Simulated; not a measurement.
# ZnH3ClO: molecular dynamics (part 1 of 3)

ZnH3ClO, computed with RKS PBE/def2-SVP.

It belongs to a series of runs on one base structure; here: dynamics from the highest image of the converged band. Figures and captions count atoms from 1; the log counts them from 0 in places.

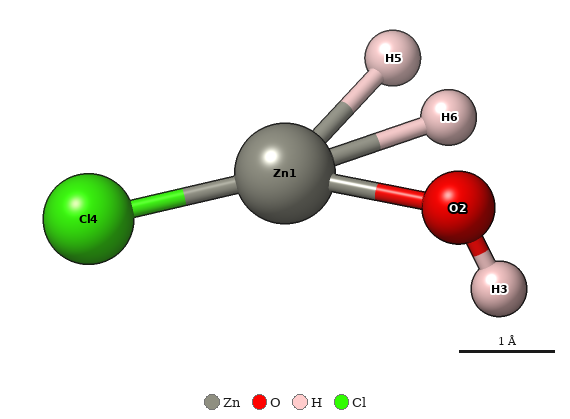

Fig. 1: The structure as given in the input (ball-and-stick view, seen at a tilt; atoms are numbered from 1 in the order of the input). Sticks mark near contacts. Bond lengths as drawn: Cl–Zn 2.12 Å, H–O 0.98 Å, H–Zn 1.86 to 1.88 Å and O–Zn 1.95 Å.

Input
```yaml
crystal:
  periodic: [false, false, false]
  atoms:
    - { symbol: Zn, position_ang: [0.275591, 0.165173, -0.05593] }
    - { symbol: O, position_ang: [-0.209425, 0.279263, 1.825203] }
    - { symbol: H, position_ang: [-0.615203, -0.486004, 2.280435] }
    - { symbol: Cl, position_ang: [-0.2812, -0.117305, -2.084706] }
    - { symbol: H, position_ang: [1.844892, 0.408787, 0.941467] }
    - { symbol: H, position_ang: [1.111445, 0.300886, 1.59843] }
basis:
  gaussian: { orbitals: def2-SVP }
hamiltonian:
  xc: pbe
md:
  timestep: 0.5
  n_steps: 200
  ensemble: nve
  temperature: 100.0
  initial_velocities: maxwell_boltzmann
  seed: 8033
```

Machine: 1 thread of Arm Neoverse V2, 24 GiB of memory available, shared host.

Command:
```bash
dft run input.yaml --threads 1 --pin off --max-ram 2048MiB --backend cpu --events-out ev --progress --plain --runs-dir out
```

The program's output
```
Engine: dft, aarch64-unknown-linux-gnu
Functional definition: PBE
  parameter kappa = 0.804
  parameter beta = 0.06672455060314922
  exchange = pbe_x(kappa = kappa, mu = beta*pi^2/3)
  correlation = pbe_c(beta = beta)
870 factors; their error is unknown
mean field evaluation 1: about -63002.7207 eV, gradient 7.1e1 eV
mean field evaluation 2: about -62907.7767 eV, gradient 2.0e2 eV
mean field evaluation 4: about -63010.3456 eV, gradient 2.3e1 eV
mean field evaluation 8: about -63011.2180 eV, gradient 1.1e-1 eV
mean field evaluation 16: about -63011.1725 eV, gradient 1.6e-4 eV
mean field -63011.17245585 eV, -2315.6178772459 hartree, gradient 2.1e-5 eV, S^2 0.000000; 0 other end points of the search recorded, 0 dependent functions left out
the calculation of the forces begins
reference -63011.17249900 eV, -2315.6178788315 hartree; 29, 29 occupied and 49, 49 virtual orbitals, 870 factors
md step     0: t =     0.00 fs  T =   100.0 K  F+E_penalty+E_count = -63011.17245585 eV  E_kin = 0.051704 eV  conserved = -63011.12075185 eV  (26 SCF iters)
these checks for a lower state are left out or cut short: starts, cluster_reference, orbital_swaps, neighbouring_geometries, increment
870 factors; their error is unknown
mean field -63011.17173535 eV, -2315.6178507678 hartree, gradient 5.5e-6 eV, S^2 0.000000; 0 other end points of the search recorded, 0 dependent functions left out
the calculation of the forces begins
reference -63011.17177851 eV, -2315.6178523542 hartree; 29, 29 occupied and 49, 49 virtual orbitals, 870 factors
md step     1: t =     0.50 fs  T =    98.6 K  F+E_penalty+E_count = -63011.17173535 eV  E_kin = 0.050994 eV  conserved = -63011.12074125 eV  (30 SCF iters)
[... from here on the SCF iterations and repeated set-up lines of each step are left out, up to the last step ...]
md step     2: t =     1.00 fs  T =    94.8 K  F+E_penalty+E_count = -63011.16974642 eV  E_kin = 0.049035 eV  conserved = -63011.12071162 eV  (30 SCF iters)
md step     3: t =     1.50 fs  T =    89.5 K  F+E_penalty+E_count = -63011.16696129 eV  E_kin = 0.046287 eV  conserved = -63011.12067426 eV  (29 SCF iters)
md step     4: t =     2.00 fs  T =    83.8 K  F+E_penalty+E_count = -63011.16397087 eV  E_kin = 0.043329 eV  conserved = -63011.12064237 eV  (30 SCF iters)
md step     5: t =     2.50 fs  T =    78.6 K  F+E_penalty+E_count = -63011.16128000 eV  E_kin = 0.040655 eV  conserved = -63011.12062536 eV  (30 SCF iters)
md step     6: t =     3.00 fs  T =    74.5 K  F+E_penalty+E_count = -63011.15915900 eV  E_kin = 0.038533 eV  conserved = -63011.12062620 eV  (30 SCF iters)
md step     7: t =     3.50 fs  T =    71.5 K  F+E_penalty+E_count = -63011.15759680 eV  E_kin = 0.036956 eV  conserved = -63011.12064074 eV  (29 SCF iters)
md step     8: t =     4.00 fs  T =    69.1 K  F+E_penalty+E_count = -63011.15636738 eV  E_kin = 0.035708 eV  conserved = -63011.12065919 eV  (29 SCF iters)
md step     9: t =     4.50 fs  T =    66.8 K  F+E_penalty+E_count = -63011.15518434 eV  E_kin = 0.034514 eV  conserved = -63011.12066992 eV  (29 SCF iters)
md step    10: t =     5.00 fs  T =    64.2 K  F+E_penalty+E_count = -63011.15388244 eV  E_kin = 0.033218 eV  conserved = -63011.12066443 eV  (29 SCF iters)
md step    11: t =     5.50 fs  T =    61.7 K  F+E_penalty+E_count = -63011.15254469 eV  E_kin = 0.031901 eV  conserved = -63011.12064378 eV  (29 SCF iters)
md step    12: t =     6.00 fs  T =    59.7 K  F+E_penalty+E_count = -63011.15149440 eV  E_kin = 0.030878 eV  conserved = -63011.12061690 eV  (30 SCF iters)
md step    13: t =     6.50 fs  T =    59.1 K  F+E_penalty+E_count = -63011.15114367 eV  E_kin = 0.030544 eV  conserved = -63011.12059956 eV  (30 SCF iters)
md step    14: t =     7.00 fs  T =    60.2 K  F+E_penalty+E_count = -63011.15175471 eV  E_kin = 0.031151 eV  conserved = -63011.12060415 eV  (29 SCF iters)
md step    15: t =     7.50 fs  T =    63.1 K  F+E_penalty+E_count = -63011.15325265 eV  E_kin = 0.032621 eV  conserved = -63011.12063196 eV  (29 SCF iters)
md step    16: t =     8.00 fs  T =    66.8 K  F+E_penalty+E_count = -63011.15520666 eV  E_kin = 0.034535 eV  conserved = -63011.12067175 eV  (29 SCF iters)
md step    17: t =     8.50 fs  T =    70.2 K  F+E_penalty+E_count = -63011.15700132 eV  E_kin = 0.036295 eV  conserved = -63011.12070594 eV  (27 SCF iters)
md step    18: t =     9.00 fs  T =    72.3 K  F+E_penalty+E_count = -63011.15810587 eV  E_kin = 0.037386 eV  conserved = -63011.12072005 eV  (29 SCF iters)
md step    19: t =     9.50 fs  T =    72.7 K  F+E_penalty+E_count = -63011.15829857 eV  E_kin = 0.037589 eV  conserved = -63011.12070927 eV  (29 SCF iters)
md step    20: t =    10.00 fs  T =    71.7 K  F+E_penalty+E_count = -63011.15774442 eV  E_kin = 0.037065 eV  conserved = -63011.12067920 eV  (29 SCF iters)
md step    21: t =    10.50 fs  T =    70.1 K  F+E_penalty+E_count = -63011.15691083 eV  E_kin = 0.036269 eV  conserved = -63011.12064200 eV  (29 SCF iters)
md step    22: t =    11.00 fs  T =    69.2 K  F+E_penalty+E_count = -63011.15637935 eV  E_kin = 0.035769 eV  conserved = -63011.12061073 eV  (29 SCF iters)
md step    23: t =    11.50 fs  T =    69.7 K  F+E_penalty+E_count = -63011.15664031 eV  E_kin = 0.036046 eV  conserved = -63011.12059471 eV  (29 SCF iters)
md step    24: t =    12.00 fs  T =    72.2 K  F+E_penalty+E_count = -63011.15794582 eV  E_kin = 0.037349 eV  conserved = -63011.12059674 eV  (29 SCF iters)
md step    25: t =    12.50 fs  T =    76.7 K  F+E_penalty+E_count = -63011.16026579 eV  E_kin = 0.039653 eV  conserved = -63011.12061261 eV  (29 SCF iters)
md step    26: t =    13.00 fs  T =    82.6 K  F+E_penalty+E_count = -63011.16335542 eV  E_kin = 0.042722 eV  conserved = -63011.12063311 eV  (29 SCF iters)
md step    27: t =    13.50 fs  T =    89.5 K  F+E_penalty+E_count = -63011.16690429 eV  E_kin = 0.046257 eV  conserved = -63011.12064744 eV  (29 SCF iters)
md step    28: t =    14.00 fs  T =    96.8 K  F+E_penalty+E_count = -63011.17070648 eV  E_kin = 0.050058 eV  conserved = -63011.12064862 eV  (29 SCF iters)
md step    29: t =    14.50 fs  T =   104.7 K  F+E_penalty+E_count = -63011.17476989 eV  E_kin = 0.054132 eV  conserved = -63011.12063774 eV  (29 SCF iters)
md step    30: t =    15.00 fs  T =   113.5 K  F+E_penalty+E_count = -63011.17929973 eV  E_kin = 0.058676 eV  conserved = -63011.12062422 eV  (28 SCF iters)
md step    31: t =    15.50 fs  T =   123.7 K  F+E_penalty+E_count = -63011.18455381 eV  E_kin = 0.063933 eV  conserved = -63011.12062121 eV  (28 SCF iters)
md step    32: t =    16.00 fs  T =   135.4 K  F+E_penalty+E_count = -63011.19065005 eV  E_kin = 0.070015 eV  conserved = -63011.12063487 eV  (28 SCF iters)
md step    33: t =    16.50 fs  T =   148.6 K  F+E_penalty+E_count = -63011.19746933 eV  E_kin = 0.076810 eV  conserved = -63011.12065899 eV  (28 SCF iters)
md step    34: t =    17.00 fs  T =   162.6 K  F+E_penalty+E_count = -63011.20474568 eV  E_kin = 0.084069 eV  conserved = -63011.12067638 eV  (28 SCF iters)
md step    35: t =    17.50 fs  T =   177.2 K  F+E_penalty+E_count = -63011.21231309 eV  E_kin = 0.091642 eV  conserved = -63011.12067107 eV  (27 SCF iters)
md step    36: t =    18.00 fs  T =   192.8 K  F+E_penalty+E_count = -63011.22033772 eV  E_kin = 0.099697 eV  conserved = -63011.12064028 eV  (27 SCF iters)
md step    37: t =    18.50 fs  T =   210.3 K  F+E_penalty+E_count = -63011.22934846 eV  E_kin = 0.108749 eV  conserved = -63011.12059944 eV  (27 SCF iters)
md step    38: t =    19.00 fs  T =   231.0 K  F+E_penalty+E_count = -63011.23999843 eV  E_kin = 0.119424 eV  conserved = -63011.12057422 eV  (27 SCF iters)
md step    39: t =    19.50 fs  T =   255.5 K  F+E_penalty+E_count = -63011.25268172 eV  E_kin = 0.132097 eV  conserved = -63011.12058424 eV  (28 SCF iters)
md step    40: t =    20.00 fs  T =   283.6 K  F+E_penalty+E_count = -63011.26724336 eV  E_kin = 0.146613 eV  conserved = -63011.12063033 eV  (28 SCF iters)
md step    41: t =    20.50 fs  T =   313.8 K  F+E_penalty+E_count = -63011.28296486 eV  E_kin = 0.162270 eV  conserved = -63011.12069506 eV  (27 SCF iters)
md step    42: t =    21.00 fs  T =   344.4 K  F+E_penalty+E_count = -63011.29882864 eV  E_kin = 0.178076 eV  conserved = -63011.12075297 eV  (27 SCF iters)
md step    43: t =    21.50 fs  T =   373.5 K  F+E_penalty+E_count = -63011.31391181 eV  E_kin = 0.193130 eV  conserved = -63011.12078220 eV  (27 SCF iters)
md step    44: t =    22.00 fs  T =   400.3 K  F+E_penalty+E_count = -63011.32772872 eV  E_kin = 0.206956 eV  conserved = -63011.12077237 eV  (28 SCF iters)
md step    45: t =    22.50 fs  T =   424.9 K  F+E_penalty+E_count = -63011.34040298 eV  E_kin = 0.219677 eV  conserved = -63011.12072576 eV  (28 SCF iters)
md step    46: t =    23.00 fs  T =   448.7 K  F+E_penalty+E_count = -63011.35263394 eV  E_kin = 0.231977 eV  conserved = -63011.12065709 eV  (28 SCF iters)
md step    47: t =    23.50 fs  T =   473.6 K  F+E_penalty+E_count = -63011.36546381 eV  E_kin = 0.244872 eV  conserved = -63011.12059170 eV  (28 SCF iters)
md step    48: t =    24.00 fs  T =   501.6 K  F+E_penalty+E_count = -63011.37988244 eV  E_kin = 0.259323 eV  conserved = -63011.12055989 eV  (28 SCF iters)
md step    49: t =    24.50 fs  T =   533.4 K  F+E_penalty+E_count = -63011.39636277 eV  E_kin = 0.275777 eV  conserved = -63011.12058623 eV  (27 SCF iters)
md step    50: t =    25.00 fs  T =   568.3 K  F+E_penalty+E_count = -63011.41449791 eV  E_kin = 0.293822 eV  conserved = -63011.12067554 eV  (27 SCF iters)
md step    51: t =    25.50 fs  T =   603.7 K  F+E_penalty+E_count = -63011.43295749 eV  E_kin = 0.312156 eV  conserved = -63011.12080118 eV  (28 SCF iters)
md step    52: t =    26.00 fs  T =   636.3 K  F+E_penalty+E_count = -63011.44992199 eV  E_kin = 0.329014 eV  conserved = -63011.12090749 eV  (27 SCF iters)
md step    53: t =    26.50 fs  T =   663.4 K  F+E_penalty+E_count = -63011.46393922 eV  E_kin = 0.343007 eV  conserved = -63011.12093265 eV  (27 SCF iters)
md step    54: t =    27.00 fs  T =   684.6 K  F+E_penalty+E_count = -63011.47483561 eV  E_kin = 0.353987 eV  conserved = -63011.12084901 eV  (27 SCF iters)
md step    55: t =    27.50 fs  T =   702.8 K  F+E_penalty+E_count = -63011.48407401 eV  E_kin = 0.363377 eV  conserved = -63011.12069737 eV  (27 SCF iters)
md step    56: t =    28.00 fs  T =   722.4 K  F+E_penalty+E_count = -63011.49408255 eV  E_kin = 0.373506 eV  conserved = -63011.12057630 eV  (27 SCF iters)
md step    57: t =    28.50 fs  T =   746.9 K  F+E_penalty+E_count = -63011.50676007 eV  E_kin = 0.386186 eV  conserved = -63011.12057360 eV  (27 SCF iters)
md step    58: t =    29.00 fs  T =   776.5 K  F+E_penalty+E_count = -63011.52217489 eV  E_kin = 0.401481 eV  conserved = -63011.12069377 eV  (28 SCF iters)
md step    59: t =    29.50 fs  T =   807.8 K  F+E_penalty+E_count = -63011.53849946 eV  E_kin = 0.417643 eV  conserved = -63011.12085597 eV  (28 SCF iters)
md step    60: t =    30.00 fs  T =   836.0 K  F+E_penalty+E_count = -63011.55321255 eV  E_kin = 0.432249 eV  conserved = -63011.12096307 eV  (28 SCF iters)
md step    61: t =    30.50 fs  T =   858.0 K  F+E_penalty+E_count = -63011.56457943 eV  E_kin = 0.443612 eV  conserved = -63011.12096745 eV  (28 SCF iters)
md step    62: t =    31.00 fs  T =   873.3 K  F+E_penalty+E_count = -63011.57241936 eV  E_kin = 0.451535 eV  conserved = -63011.12088469 eV  (29 SCF iters)
md step    63: t =    31.50 fs  T =   884.2 K  F+E_penalty+E_count = -63011.57791478 eV  E_kin = 0.457148 eV  conserved = -63011.12076651 eV  (28 SCF iters)
md step    64: t =    32.00 fs  T =   893.9 K  F+E_penalty+E_count = -63011.58283081 eV  E_kin = 0.462162 eV  conserved = -63011.12066928 eV  (27 SCF iters)
md step    65: t =    32.50 fs  T =   905.1 K  F+E_penalty+E_count = -63011.58862288 eV  E_kin = 0.467986 eV  conserved = -63011.12063676 eV  (27 SCF iters)
md step    66: t =    33.00 fs  T =   918.8 K  F+E_penalty+E_count = -63011.59574780 eV  E_kin = 0.475060 eV  conserved = -63011.12068806 eV  (27 SCF iters)
md step    67: t =    33.50 fs  T =   933.3 K  F+E_penalty+E_count = -63011.60337555 eV  E_kin = 0.482567 eV  conserved = -63011.12080900 eV  (27 SCF iters)
md step    68: t =    34.00 fs  T =   945.2 K  F+E_penalty+E_count = -63011.60964807 eV  E_kin = 0.488702 eV  conserved = -63011.12094565 eV  (27 SCF iters)
md step    69: t =    34.50 fs  T =   950.7 K  F+E_penalty+E_count = -63011.61254463 eV  E_kin = 0.491527 eV  conserved = -63011.12101788 eV  (27 SCF iters)
md step    70: t =    35.00 fs  T =   948.0 K  F+E_penalty+E_count = -63011.61110561 eV  E_kin = 0.490142 eV  conserved = -63011.12096378 eV  (27 SCF iters)
md step    71: t =    35.50 fs  T =   939.0 K  F+E_penalty+E_count = -63011.60631470 eV  E_kin = 0.485516 eV  conserved = -63011.12079873 eV  (27 SCF iters)
md step    72: t =    36.00 fs  T =   928.7 K  F+E_penalty+E_count = -63011.60078331 eV  E_kin = 0.480150 eV  conserved = -63011.12063297 eV  (27 SCF iters)
md step    73: t =    36.50 fs  T =   921.6 K  F+E_penalty+E_count = -63011.59707415 eV  E_kin = 0.476482 eV  conserved = -63011.12059232 eV  (27 SCF iters)
md step    74: t =    37.00 fs  T =   918.9 K  F+E_penalty+E_count = -63011.59583726 eV  E_kin = 0.475133 eV  conserved = -63011.12070445 eV  (27 SCF iters)
md step    75: t =    37.50 fs  T =   917.8 K  F+E_penalty+E_count = -63011.59540397 eV  E_kin = 0.474531 eV  conserved = -63011.12087327 eV  (28 SCF iters)
md step    76: t =    38.00 fs  T =   913.3 K  F+E_penalty+E_count = -63011.59320438 eV  E_kin = 0.472234 eV  conserved = -63011.12097046 eV  (27 SCF iters)
md step    77: t =    38.50 fs  T =   902.7 K  F+E_penalty+E_count = -63011.58768773 eV  E_kin = 0.466748 eV  conserved = -63011.12093986 eV  (28 SCF iters)
md step    78: t =    39.00 fs  T =   886.6 K  F+E_penalty+E_count = -63011.57923171 eV  E_kin = 0.458417 eV  conserved = -63011.12081465 eV  (27 SCF iters)
md step    79: t =    39.50 fs  T =   868.5 K  F+E_penalty+E_count = -63011.56969981 eV  E_kin = 0.449029 eV  conserved = -63011.12067128 eV  (27 SCF iters)
md step    80: t =    40.00 fs  T =   852.4 K  F+E_penalty+E_count = -63011.56128394 eV  E_kin = 0.440705 eV  conserved = -63011.12057922 eV  (27 SCF iters)
md step    81: t =    40.50 fs  T =   841.0 K  F+E_penalty+E_count = -63011.55540725 eV  E_kin = 0.434832 eV  conserved = -63011.12057556 eV  (27 SCF iters)
md step    82: t =    41.00 fs  T =   834.5 K  F+E_penalty+E_count = -63011.55212512 eV  E_kin = 0.431468 eV  conserved = -63011.12065729 eV  (27 SCF iters)
md step    83: t =    41.50 fs  T =   830.4 K  F+E_penalty+E_count = -63011.55016000 eV  E_kin = 0.429374 eV  conserved = -63011.12078569 eV  (28 SCF iters)
md step    84: t =    42.00 fs  T =   825.2 K  F+E_penalty+E_count = -63011.54753759 eV  E_kin = 0.426645 eV  conserved = -63011.12089215 eV  (29 SCF iters)
md step    85: t =    42.50 fs  T =   815.8 K  F+E_penalty+E_count = -63011.54268038 eV  E_kin = 0.421778 eV  conserved = -63011.12090197 eV  (28 SCF iters)
md step    86: t =    43.00 fs  T =   802.2 K  F+E_penalty+E_count = -63011.53554372 eV  E_kin = 0.414761 eV  conserved = -63011.12078269 eV  (27 SCF iters)
md step    87: t =    43.50 fs  T =   788.0 K  F+E_penalty+E_count = -63011.52804513 eV  E_kin = 0.407453 eV  conserved = -63011.12059238 eV  (27 SCF iters)
md step    88: t =    44.00 fs  T =   778.8 K  F+E_penalty+E_count = -63011.52311317 eV  E_kin = 0.402646 eV  conserved = -63011.12046736 eV  (27 SCF iters)
md step    89: t =    44.50 fs  T =   777.8 K  F+E_penalty+E_count = -63011.52264179 eV  E_kin = 0.402128 eV  conserved = -63011.12051380 eV  (27 SCF iters)
md step    90: t =    45.00 fs  T =   783.7 K  F+E_penalty+E_count = -63011.52593114 eV  E_kin = 0.405228 eV  conserved = -63011.12070344 eV  (27 SCF iters)
md step    91: t =    45.50 fs  T =   791.5 K  F+E_penalty+E_count = -63011.53011168 eV  E_kin = 0.409217 eV  conserved = -63011.12089488 eV  (27 SCF iters)
md step    92: t =    46.00 fs  T =   795.5 K  F+E_penalty+E_count = -63011.53224313 eV  E_kin = 0.411284 eV  conserved = -63011.12095886 eV  (27 SCF iters)
md step    93: t =    46.50 fs  T =   793.8 K  F+E_penalty+E_count = -63011.53127556 eV  E_kin = 0.410405 eV  conserved = -63011.12087074 eV  (27 SCF iters)
md step    94: t =    47.00 fs  T =   788.7 K  F+E_penalty+E_count = -63011.52848963 eV  E_kin = 0.407790 eV  conserved = -63011.12069938 eV  (27 SCF iters)
md step    95: t =    47.50 fs  T =   785.1 K  F+E_penalty+E_count = -63011.52649324 eV  E_kin = 0.405950 eV  conserved = -63011.12054369 eV  (27 SCF iters)
md step    96: t =    48.00 fs  T =   787.6 K  F+E_penalty+E_count = -63011.52769058 eV  E_kin = 0.407211 eV  conserved = -63011.12047998 eV  (27 SCF iters)
md step    97: t =    48.50 fs  T =   797.9 K  F+E_penalty+E_count = -63011.53306114 eV  E_kin = 0.412523 eV  conserved = -63011.12053820 eV  (27 SCF iters)
md step    98: t =    49.00 fs  T =   814.2 K  F+E_penalty+E_count = -63011.54167124 eV  E_kin = 0.420975 eV  conserved = -63011.12069653 eV  (27 SCF iters)
md step    99: t =    49.50 fs  T =   831.9 K  F+E_penalty+E_count = -63011.55102655 eV  E_kin = 0.430140 eV  conserved = -63011.12088609 eV  (26 SCF iters)
md step   100: t =    50.00 fs  T =   845.5 K  F+E_penalty+E_count = -63011.55817973 eV  E_kin = 0.437170 eV  conserved = -63011.12100928 eV  (26 SCF iters)
md step   101: t =    50.50 fs  T =   851.5 K  F+E_penalty+E_count = -63011.56126196 eV  E_kin = 0.440279 eV  conserved = -63011.12098295 eV  (24 SCF iters)
md step   102: t =    51.00 fs  T =   850.9 K  F+E_penalty+E_count = -63011.56072642 eV  E_kin = 0.439924 eV  conserved = -63011.12080270 eV  (26 SCF iters)
md step   103: t =    51.50 fs  T =   848.6 K  F+E_penalty+E_count = -63011.55934189 eV  E_kin = 0.438762 eV  conserved = -63011.12057998 eV  (25 SCF iters)
md step   104: t =    52.00 fs  T =   851.0 K  F+E_penalty+E_count = -63011.56047104 eV  E_kin = 0.439990 eV  conserved = -63011.12048084 eV  (27 SCF iters)
md step   105: t =    52.50 fs  T =   860.7 K  F+E_penalty+E_count = -63011.56559290 eV  E_kin = 0.445005 eV  conserved = -63011.12058786 eV  (27 SCF iters)
md step   106: t =    53.00 fs  T =   874.7 K  F+E_penalty+E_count = -63011.57309178 eV  E_kin = 0.452271 eV  conserved = -63011.12082073 eV  (27 SCF iters)
```

Cost: the PBE/def2-SVP dynamics run behind this (6 atoms in its input) took 5.5 min (wall time) on one thread of Arm Neoverse V2. The machine was shared, and the program was a development build.
